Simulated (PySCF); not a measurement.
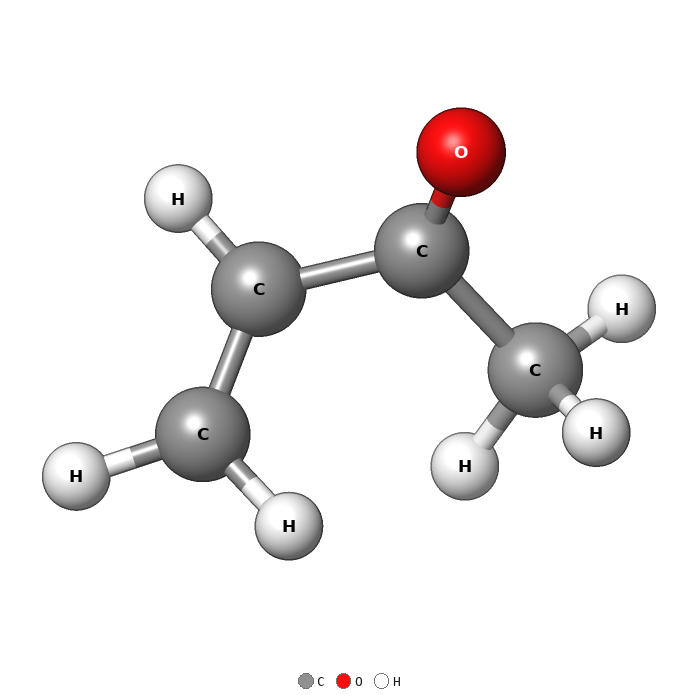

Geometry: a frame of a GFN2-xTB molecular-dynamics simulation, not a minimum. Method: PBE0/def2-SVPD, gas phase (PySCF 2.14.0). Excitations: vertical, linear response.

Predict the main results.

The species is C4H6O (`C=CC(C)=O`).
- dipole moment: 2.86 D
- HOMO energy (Kohn–Sham orbital): −7.44 eV
- LUMO energy (Kohn–Sham orbital): −1.62 eV
- HOMO–LUMO gap: 5.81 eV
- mean static polarisability: 54.0 bohr³
- lowest vertical singlet excitation: 3.92 eV
- its oscillator strength: 0.001
- brightest of the 5 lowest singlets: 5.89 eV
- its oscillator strength: 0.15

The TDDFT PBE0/def2-SVPD run behind this (11 atoms in its input) needed 21 s on one thread of Arm Neoverse N1, with a peak memory of 0.63 GiB. The host was shared with other jobs.
